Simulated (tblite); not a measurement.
**Geometry relaxation of C₄H₆F₂**

The run: geometry relaxation of C₄H₆F₂. Method and program: GFN2-xTB geometry optimisation, gas phase (tblite 0.8.0).

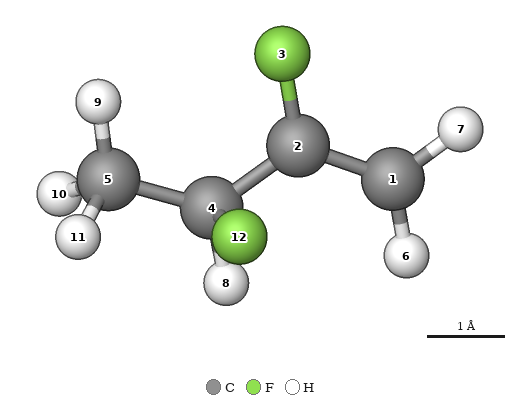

**Figure 1.** The starting structure (ball-and-stick view, seen at a tilt; atoms are numbered from 1 in the order of the input).

Key numbers

| quantity | value |
| --- | --- |
| outcome | converged |
| total energy | −572.9867 eV |
| hardware | 1 CPU thread, shared host |
| peak memory | 0.39 GiB |

The input
```
{"job": {"kind": "relax", "xc": "GFN2-xTB", "basis": "xTB"}, "charge": 0, "multiplicity": 1}
C     -1.877600    -0.089600     0.932300
C     -0.703500     0.443900     0.516800
F     -0.423600     1.706500     0.676000
C      0.295300    -0.372600    -0.042400
C      1.581800     0.070500    -0.468400
H     -2.113200    -1.152300     0.816300
H     -2.662500     0.570000     1.362200
H      0.061000    -1.443000    -0.112000
H      1.781300     1.133900    -0.314300
H      2.371900    -0.561400    -0.031200
H      1.662500    -0.180400    -1.567700
F     -0.406600    -0.033500    -1.139500
```

The first line tells a small driver script what to run in tblite; the rest is the geometry in Å.

Launched with:
```bash
OMP_NUM_THREADS=1 python <driver script> task.json out
```

Output
```
step      E/eV     max force
  0    -570.19202    8.599
  1    -571.56365    4.484
  2    -572.08610    3.168
  3    -572.35292    1.384
  4    -572.47720    1.067
  5    -572.54409    0.872
  6    -572.61834    0.792
  7    -572.68293    0.831
  8    -572.73556    0.567
  9    -572.77379    0.504
 10    -572.80176    0.452
 11    -572.82130    0.502
 12    -572.83636    0.349
 13    -572.85016    0.364
 14    -572.86437    0.326
 15    -572.87816    0.398
 16    -572.89099    0.312
 17    -572.90297    0.245
 18    -572.91216    0.206
 19    -572.91716    0.163
 20    -572.92025    0.140
 21    -572.92240    0.128
 22    -572.92426    0.129
 23    -572.92649    0.121
 24    -572.92856    0.121
 25    -572.93021    0.132
 26    -572.93167    0.119
 27    -572.93336    0.127
 28    -572.93532    0.126
 29    -572.93722    0.128
 30    -572.93883    0.140
 31    -572.94041    0.127
 32    -572.94240    0.147
 33    -572.94477    0.166
 34    -572.94692    0.135
 35    -572.94860    0.110
 36    -572.95034    0.127
 37    -572.95254    0.162
 38    -572.95492    0.152
 39    -572.95721    0.139
 40    -572.95952    0.163
 41    -572.96240    0.158
 42    -572.96589    0.182
 43    -572.97028    0.197
 44    -572.97381    0.181
 45    -572.97571    0.167
 46    -572.97908    0.146
 47    -572.98154    0.172
 48    -572.98379    0.120
 49    -572.98490    0.089
 50    -572.98543    0.066
 51    -572.98588    0.053
 52    -572.98635    0.038
 53    -572.98655    0.024
 54    -572.98663    0.019
 55    -572.98666    0.022
 56    -572.98670    0.016
 57    -572.98672    0.010
 58    -572.98673    0.006
```

Trajectory as extended XYZ (Å, eV, eV/Å), 18 of the 59 frames kept, from step=0 to step=58
```
12
Properties=species:S:1:pos:R:3:forces:R:3 step=0 energy=-570.19202
C    -1.8776   -0.0896    0.9323    0.0580   1.1660   0.4550
C    -0.7035    0.4439    0.5168   -4.2080  -0.4150   7.4880
F    -0.4236    1.7065    0.6760    0.2810   1.4930   0.0280
C     0.2953   -0.3726   -0.0424   -0.4650  -2.2870  -1.4570
C     1.5818    0.0705   -0.4684    4.3820  -0.5110  -0.6720
H    -2.1132   -1.1523    0.8163    0.2830   0.8130   0.1480
H    -2.6625    0.5700    1.3622    0.7130  -0.7070  -0.6660
H     0.0610   -1.4430   -0.1120    0.7800  -0.3010   1.3650
H     1.7813    1.1339   -0.3143   -0.0530  -0.2880   0.0250
H     2.3719   -0.5614   -0.0312    0.0690   0.6030   0.2450
H     1.6625   -0.1804   -1.5677    0.0200   0.5450   0.9100
F    -0.4066   -0.0335   -1.1395   -1.8610  -0.1120  -7.8680
12
Properties=species:S:1:pos:R:3:forces:R:3 step=3 energy=-572.35292
C    -1.9220   -0.0806    0.9730    0.9150   0.6550   0.3010
C    -0.7185    0.4214    0.7227    0.2530  -0.2260  -0.5780
F    -0.4246    1.7461    0.6900   -0.2700  -0.4540   0.6380
C     0.2301   -0.3654   -0.1492   -0.5810  -0.1160  -1.2510
C     1.6608    0.0548   -0.4854   -0.6910  -0.2300   0.3900
H    -2.1029   -1.1206    0.8255   -0.1130  -0.1610   0.1420
H    -2.6709    0.5616    1.3519   -0.6460   0.1950   0.2960
H     0.0906   -1.4703   -0.0568    0.2140   0.7290   0.1980
H     1.7852    1.1205   -0.3124    0.1880  -0.1300   0.0480
H     2.4097   -0.5570    0.0001    0.0110   0.1710   0.2800
H     1.6784   -0.1570   -1.5452    0.5790   0.1620  -0.3000
F    -0.4491   -0.0614   -1.3860    0.1390  -0.5960  -0.1650
12
Properties=species:S:1:pos:R:3:forces:R:3 step=7 energy=-572.68293
C    -1.8927   -0.0487    1.0372   -0.0460  -0.0650  -0.2620
C    -0.7066    0.4066    0.6556   -0.7750   0.2970   0.0420
F    -0.4344    1.7147    0.7950    0.3490   0.1820   0.0870
C     0.1801   -0.3591   -0.2819    0.1690   0.1550   0.2630
C     1.6254    0.0389   -0.4919    0.3520   0.2840  -0.2790
H    -2.1091   -1.0845    0.8617   -0.1150  -0.1020   0.0810
H    -2.7101    0.5651    1.3922    0.4860  -0.0560   0.2660
H     0.1109   -1.4117   -0.0312   -0.1510  -0.4400  -0.1400
H     1.8010    1.0894   -0.2978   -0.1240   0.2200   0.0930
H     2.3790   -0.5291    0.0515   -0.4220  -0.1210   0.1550
H     1.7840   -0.1231   -1.5561    0.3060  -0.0030  -0.0570
F    -0.4606   -0.1663   -1.5061   -0.0280  -0.3530  -0.2480
12
Properties=species:S:1:pos:R:3:forces:R:3 step=10 energy=-572.80176
C    -1.8971   -0.0464    1.0399   -0.0720   0.0170  -0.2750
C    -0.7556    0.4400    0.5902    0.4140  -0.1240   0.1320
F    -0.4007    1.7101    0.8610    0.0640   0.0320  -0.2350
C     0.1724   -0.3504   -0.3187   -0.1840  -0.0290  -0.2140
C     1.6315    0.0615   -0.5209   -0.2110   0.0610   0.1980
H    -2.1284   -1.0785    0.8881   -0.1110  -0.1780  -0.1490
H    -2.6734    0.5632    1.4545    0.1320   0.1360   0.3920
H     0.1026   -1.4126   -0.0418   -0.0040   0.0690  -0.0570
H     1.7946    1.1035   -0.2801   -0.0910   0.2360  -0.0490
H     2.3033   -0.5266    0.0954   -0.0850  -0.1040   0.0720
H     1.8801   -0.1053   -1.5681    0.0060   0.0210   0.0910
F    -0.4625   -0.2664   -1.5714    0.1430  -0.1360   0.0930
12
Properties=species:S:1:pos:R:3:forces:R:3 step=14 energy=-572.86437
C    -1.9049   -0.0395    1.0036    0.1660   0.0050   0.2470
C    -0.7381    0.4279    0.5821   -0.2820  -0.0060  -0.1450
F    -0.3731    1.7034    0.8404    0.0040  -0.1890  -0.1230
C     0.1583   -0.3551   -0.3524    0.0810  -0.0500   0.0780
C     1.6110    0.0835   -0.5067    0.0890  -0.0180  -0.0230
H    -2.1555   -1.0818    0.8668   -0.0340   0.2890  -0.1460
H    -2.6101    0.5733    1.5476    0.2240  -0.0960  -0.0180
H     0.0993   -1.4078   -0.0562    0.0670  -0.1200   0.0270
H     1.7670    1.1386   -0.2812   -0.1340  -0.1320   0.0320
H     2.2458   -0.5321    0.1274   -0.0100   0.1780   0.0890
H     1.9166   -0.0900   -1.5409   -0.0900   0.0300   0.1110
F    -0.4495   -0.3286   -1.6025   -0.0800   0.1080  -0.1290
12
Properties=species:S:1:pos:R:3:forces:R:3 step=17 energy=-572.90297
C    -1.8892   -0.0326    1.0188    0.0750  -0.0770   0.1150
C    -0.7459    0.4131    0.5364   -0.0760   0.1040  -0.0210
F    -0.3494    1.6682    0.8111    0.1260   0.1660  -0.0270
C     0.1496   -0.3696   -0.3871   -0.1160  -0.0820  -0.0630
C     1.5926    0.0950   -0.4937    0.0040  -0.0350  -0.0130
H    -2.1878   -1.0408    0.8258   -0.1400  -0.1300  -0.0720
H    -2.5274    0.5714    1.6331   -0.0120   0.0890   0.0380
H     0.1094   -1.4132   -0.0644    0.0120  -0.2110  -0.0590
H     1.7224    1.1486   -0.2749   -0.1180   0.0740   0.1090
H     2.1961   -0.5050    0.1755    0.1610   0.1000   0.1550
H     1.9432   -0.0707   -1.5040    0.0190  -0.0960  -0.1960
F    -0.4467   -0.3725   -1.6484    0.0660   0.0980   0.0330
12
Properties=species:S:1:pos:R:3:forces:R:3 step=20 energy=-572.92025
C    -1.8776   -0.0389    1.0368   -0.0230   0.0310  -0.0420
C    -0.7518    0.4130    0.5207    0.1200  -0.0550   0.0430
F    -0.3304    1.6661    0.7843   -0.0080   0.0010   0.0270
C     0.1424   -0.3858   -0.3958    0.0510  -0.0070   0.0140
C     1.5869    0.0950   -0.4872   -0.0210  -0.0160  -0.0090
H    -2.2140   -1.0297    0.7974   -0.0320  -0.0020   0.0830
H    -2.4903    0.5764    1.6671   -0.0650   0.0200   0.0260
H     0.1139   -1.4376   -0.0765   -0.0690   0.0200  -0.1200
H     1.6875    1.1550   -0.2644   -0.0790  -0.0420  -0.0160
H     2.1969   -0.4788    0.2055    0.0500   0.1000   0.0010
H     1.9431   -0.0744   -1.5006    0.0330  -0.0450   0.0250
F    -0.4396   -0.3683   -1.6590    0.0430  -0.0040  -0.0320
12
Properties=species:S:1:pos:R:3:forces:R:3 step=24 energy=-572.92856
C    -1.8773   -0.0338    1.0386   -0.0180  -0.0030   0.0140
C    -0.7397    0.4033    0.5299   -0.0980  -0.0070  -0.0210
F    -0.3256    1.6633    0.7838    0.0220  -0.0850   0.0270
C     0.1470   -0.3934   -0.3987   -0.0370  -0.0100  -0.0130
C     1.5870    0.0901   -0.4873    0.0250   0.0250   0.0250
H    -2.2267   -1.0246    0.8107    0.0290   0.0320   0.0600
H    -2.4940    0.5813    1.6723    0.0650  -0.0020  -0.0690
H     0.1003   -1.4487   -0.1063   -0.0050  -0.0610  -0.0020
H     1.6587    1.1505   -0.2669   -0.0010   0.0730  -0.0970
H     2.2150   -0.4481    0.2162   -0.0200  -0.0260   0.0230
H     1.9497   -0.0881   -1.4970    0.0360  -0.0030   0.0400
F    -0.4275   -0.3598   -1.6674    0.0020   0.0670   0.0130
12
Properties=species:S:1:pos:R:3:forces:R:3 step=27 energy=-572.93336
C    -1.8783   -0.0297    1.0411    0.0220  -0.0580   0.0120
C    -0.7441    0.3937    0.5191    0.0570  -0.0260  -0.0060
F    -0.3123    1.6429    0.7872    0.0260   0.0260   0.0190
C     0.1447   -0.4024   -0.4102   -0.0130  -0.0120  -0.0180
C     1.5845    0.0945   -0.4826   -0.0570  -0.0020   0.0170
H    -2.2396   -1.0134    0.8238   -0.0400  -0.1210  -0.0030
H    -2.4713    0.5868    1.6884   -0.0300   0.0990   0.0020
H     0.0908   -1.4629   -0.1307    0.0440   0.0110   0.0240
H     1.6312    1.1615   -0.2828    0.0440   0.0140  -0.0790
H     2.2075   -0.4263    0.2381   -0.0380   0.0030   0.0490
H     1.9716   -0.0934   -1.4810    0.0030  -0.0190   0.0130
F    -0.4178   -0.3592   -1.6823   -0.0190   0.0840  -0.0300
12
Properties=species:S:1:pos:R:3:forces:R:3 step=31 energy=-572.94041
C    -1.8795   -0.0384    1.0474   -0.0060  -0.0050   0.0170
C    -0.7399    0.3750    0.5251   -0.0190  -0.0040   0.0570
F    -0.3013    1.6232    0.8003   -0.0350  -0.0220  -0.0170
C     0.1440   -0.4089   -0.4168    0.0210   0.0620   0.0060
C     1.5808    0.0947   -0.4777    0.0510  -0.0030  -0.0540
H    -2.2507   -1.0280    0.8538    0.0070   0.0540  -0.0110
H    -2.4698    0.6114    1.6724    0.0480  -0.0660  -0.0280
H     0.0872   -1.4756   -0.1569    0.0340   0.0610  -0.0580
H     1.6187    1.1712   -0.3276    0.0210  -0.0320   0.0210
H     2.2036   -0.4006    0.2629   -0.0990   0.0580   0.0540
H     1.9862   -0.1147   -1.4639    0.0010  -0.0880  -0.0310
F    -0.4123   -0.3173   -1.6909   -0.0230  -0.0160   0.0420
12
Properties=species:S:1:pos:R:3:forces:R:3 step=34 energy=-572.94692
C    -1.8763   -0.0489    1.0583   -0.0080   0.0290  -0.0180
C    -0.7353    0.3535    0.5304   -0.0060   0.0550  -0.0240
F    -0.2910    1.5989    0.8094   -0.0450   0.0420   0.0250
C     0.1452   -0.4058   -0.4325   -0.0470  -0.0090  -0.0050
C     1.5791    0.0970   -0.4822    0.0110   0.0230   0.0220
H    -2.2710   -1.0315    0.8735    0.0380   0.0820  -0.0150
H    -2.4469    0.6269    1.6748    0.0260  -0.1320   0.0140
H     0.0938   -1.4744   -0.1973    0.0140  -0.0780  -0.0220
H     1.6042    1.1759   -0.3667    0.0430   0.0680  -0.0430
H     2.1653   -0.3561    0.3117    0.0000  -0.0060  -0.0020
H     2.0115   -0.1521   -1.4479    0.0240  -0.0900   0.0420
F    -0.4117   -0.2911   -1.7035   -0.0500   0.0160   0.0250
12
Properties=species:S:1:pos:R:3:forces:R:3 step=38 energy=-572.95492
C    -1.8691   -0.0537    1.0599    0.0150  -0.0140   0.0150
C    -0.7318    0.3447    0.5260   -0.0020   0.0240  -0.0010
F    -0.2888    1.5870    0.8198    0.0380   0.0460   0.0020
C     0.1401   -0.4040   -0.4507    0.0250   0.0160   0.0010
C     1.5741    0.1066   -0.4817   -0.0250  -0.0480   0.0010
H    -2.2854   -1.0220    0.8774    0.0180  -0.1030  -0.0780
H    -2.4127    0.6132    1.6998   -0.1010   0.0330   0.1080
H     0.1067   -1.4833   -0.2415   -0.0460   0.0830   0.0090
H     1.6034    1.1938   -0.4203    0.0070  -0.0960  -0.0820
H     2.1138   -0.3125    0.3634    0.0550   0.0470  -0.0210
H     2.0435   -0.2105   -1.4112    0.0130  -0.0020   0.0800
F    -0.4270   -0.2674   -1.7129    0.0030   0.0130  -0.0350
12
Properties=species:S:1:pos:R:3:forces:R:3 step=41 energy=-572.96240
C    -1.8646   -0.0605    1.0655   -0.0820  -0.0170   0.0590
C    -0.7260    0.3491    0.5381   -0.1250   0.0110   0.0180
F    -0.2950    1.5979    0.8351    0.0660  -0.1080  -0.0470
C     0.1375   -0.3927   -0.4556   -0.0630   0.0970   0.0420
C     1.5732    0.1009   -0.4829    0.0450   0.0140  -0.0120
H    -2.2771   -1.0334    0.8712    0.1060   0.0310  -0.0530
H    -2.4290    0.5934    1.7108    0.0540  -0.0600  -0.0140
H     0.1091   -1.4759   -0.2714   -0.1280   0.0800   0.0460
H     1.6227    1.1867   -0.4848   -0.0520  -0.0020  -0.0550
H     2.1014   -0.2732    0.3878    0.0090   0.0010   0.0850
H     2.0601   -0.2749   -1.3750    0.0640  -0.0360  -0.1060
F    -0.4455   -0.2253   -1.7107    0.1040  -0.0110   0.0370
12
Properties=species:S:1:pos:R:3:forces:R:3 step=44 energy=-572.97381
C    -1.8659   -0.0702    1.0819    0.0430  -0.0190  -0.0550
C    -0.7357    0.3475    0.5429    0.0730   0.0070  -0.0200
F    -0.2796    1.5821    0.8467    0.0040   0.0370   0.0500
C     0.1283   -0.3747   -0.4661   -0.0010  -0.0570  -0.0100
C     1.5759    0.0955   -0.4814   -0.0330   0.0450  -0.0290
H    -2.2653   -1.0413    0.8572    0.0230   0.0250   0.0060
H    -2.4226    0.5688    1.7468    0.0310  -0.0710  -0.0150
H     0.0860   -1.4595   -0.3167   -0.1200  -0.0450   0.1280
H     1.6193    1.1768   -0.5879    0.0230  -0.0050   0.0140
H     2.0710   -0.2005    0.4408   -0.0760   0.0560   0.0030
H     2.1013   -0.3576   -1.3183   -0.0500  -0.0200  -0.0230
F    -0.4457   -0.1750   -1.7178    0.0830   0.0450  -0.0490
12
Properties=species:S:1:pos:R:3:forces:R:3 step=48 energy=-572.98379
C    -1.8541   -0.0758    1.0814    0.0750  -0.0180  -0.0180
C    -0.7350    0.3652    0.5389    0.0630   0.0280  -0.0090
F    -0.2691    1.5899    0.8611    0.0020   0.0360   0.0550
C     0.1179   -0.3621   -0.4751    0.0210   0.0220  -0.0220
C     1.5713    0.0928   -0.4857    0.0030  -0.0550   0.0350
H    -2.2382   -1.0411    0.8192   -0.0320  -0.0730   0.0080
H    -2.4104    0.5115    1.7895    0.0150   0.0360  -0.0390
H     0.0367   -1.4449   -0.3046    0.0010   0.0420  -0.0260
H     1.6325    1.1657   -0.6593   -0.0320  -0.0500   0.0050
H     2.0293   -0.1415    0.4730   -0.0150   0.0310  -0.0290
H     2.1169   -0.4221   -1.2765   -0.0960   0.0320   0.0640
F    -0.4309   -0.1455   -1.7337   -0.0050  -0.0290  -0.0240
12
Properties=species:S:1:pos:R:3:forces:R:3 step=51 energy=-572.98588
C    -1.8483   -0.0807    1.0806   -0.0110  -0.0130   0.0000
C    -0.7283    0.3634    0.5414   -0.0330   0.0170  -0.0030
F    -0.2680    1.5893    0.8707    0.0020  -0.0050   0.0150
C     0.1196   -0.3605   -0.4767   -0.0170   0.0100   0.0060
C     1.5707    0.0901   -0.4845    0.0060   0.0230   0.0110
H    -2.2398   -1.0487    0.8282    0.0380   0.0220  -0.0030
H    -2.4105    0.5174    1.7771    0.0450  -0.0050  -0.0270
H     0.0325   -1.4422   -0.3094    0.0050   0.0040  -0.0270
H     1.6289    1.1616   -0.6658   -0.0150  -0.0220   0.0020
H     2.0265   -0.1325    0.4767    0.0080  -0.0060  -0.0170
H     2.1108   -0.4273   -1.2742   -0.0170  -0.0040   0.0390
F    -0.4273   -0.1381   -1.7359   -0.0100  -0.0210   0.0020
12
Properties=species:S:1:pos:R:3:forces:R:3 step=55 energy=-572.98666
C    -1.8442   -0.0835    1.0811   -0.0010   0.0020  -0.0030
C    -0.7294    0.3673    0.5386    0.0040  -0.0030   0.0000
F    -0.2649    1.5887    0.8779    0.0010  -0.0040   0.0000
C     0.1156   -0.3558   -0.4812   -0.0010  -0.0050  -0.0030
C     1.5678    0.0908   -0.4821   -0.0020  -0.0060  -0.0020
H    -2.2333   -1.0490    0.8205    0.0080  -0.0090  -0.0020
H    -2.3991    0.5082    1.7863   -0.0050   0.0130   0.0060
H     0.0266   -1.4377   -0.3188    0.0000  -0.0050   0.0000
H     1.6274    1.1572   -0.6869    0.0060  -0.0010   0.0120
H     2.0147   -0.1151    0.4871   -0.0100   0.0140  -0.0140
H     2.1143   -0.4460   -1.2530    0.0010   0.0000   0.0040
F    -0.4286   -0.1332   -1.7414    0.0000   0.0040   0.0000
12
Properties=species:S:1:pos:R:3:forces:R:3 step=58 energy=-572.98673
C    -1.8445   -0.0837    1.0814    0.0020   0.0000   0.0000
C    -0.7291    0.3660    0.5389    0.0000   0.0000  -0.0020
F    -0.2642    1.5871    0.8791    0.0040  -0.0010  -0.0040
C     0.1152   -0.3562   -0.4822    0.0010  -0.0010  -0.0020
C     1.5670    0.0908   -0.4826    0.0060   0.0010   0.0020
H    -2.2323   -1.0500    0.8216    0.0000   0.0010   0.0020
H    -2.3982    0.5103    1.7861   -0.0030  -0.0020   0.0000
H     0.0265   -1.4385   -0.3212   -0.0030   0.0000  -0.0020
H     1.6274    1.1570   -0.6879    0.0010  -0.0040   0.0000
H     2.0124   -0.1115    0.4877   -0.0030   0.0020   0.0000
H     2.1154   -0.4481   -1.2508   -0.0010   0.0050   0.0020
F    -0.4288   -0.1312   -1.7420   -0.0040   0.0000   0.0040
```

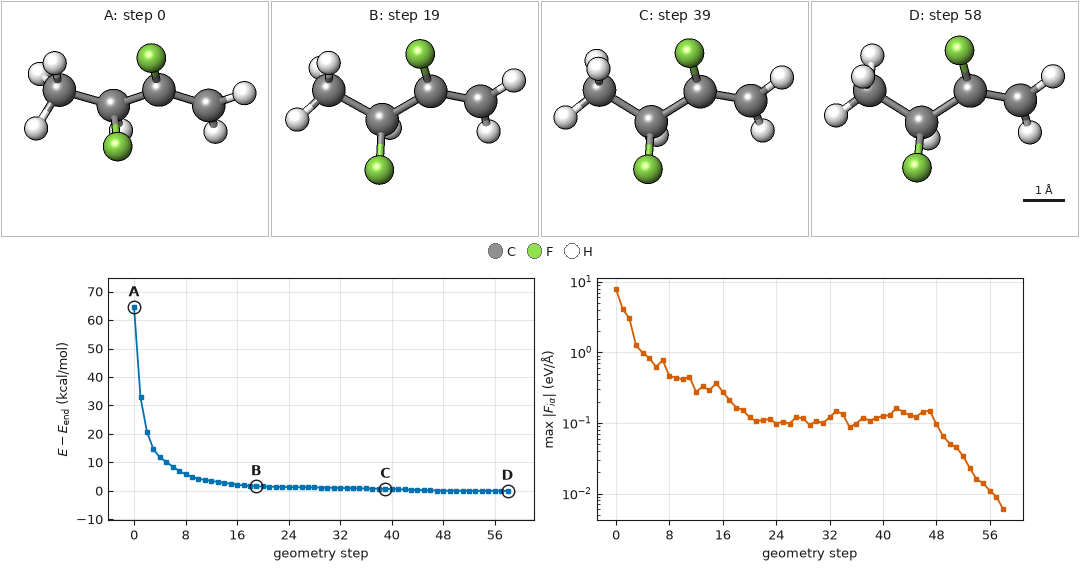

**Figure 2.** Frames of the relaxation (ball-and-stick view, seen at a tilt) above the curves, on which the letters mark them (steps are counted from 0).

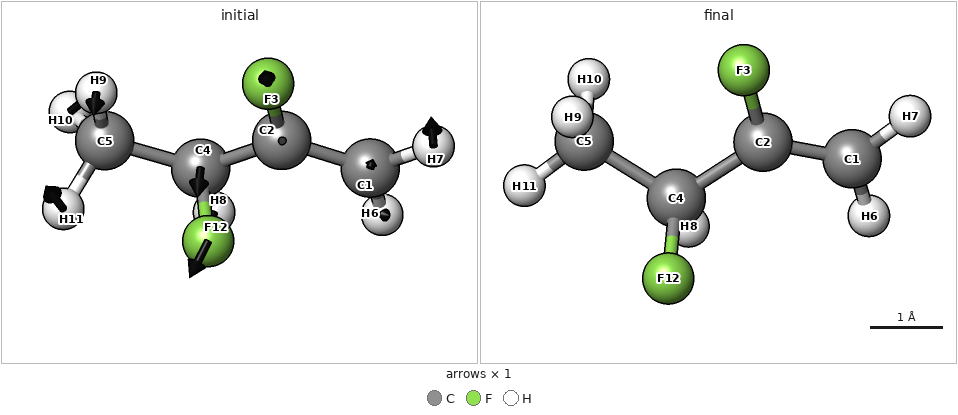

**Figure 3.** Before (left) and after (right) the relaxation, at one scale (ball-and-stick view, seen at a tilt). The black arrows give the displacements, at true length. After 58 geometry steps the energy has fallen by 64.4 kcal/mol. Largest force component: 7.9 eV/Å at the start, 0.006 eV/Å at the end. H10 moves most after the best rigid fit: 0.77 Å. By element the largest moves are H 0.77 Å, F 0.61 Å, C 0.48 Å. Among the contacts that change: C2–C4 1.406 → 1.509 Å, C4–C5 1.426 → 1.519 Å, C2–F3 1.303 → 1.350 Å, C4–F12 1.346 → 1.391 Å. Among the angles that change: C2–C4–F12 78.9° → 108.5°, C2–C4–C5 125.4° → 113.2°, C5–C4–F12 98.6° → 109.0°. (Atoms are counted from 1 in the order of the input.)

Run time: the GFN2-xTB geometry optimisation behind this (12 atoms in its input) took 0.36 s on one thread of Arm Neoverse V2. The machine was shared with other jobs, which can slow a run.
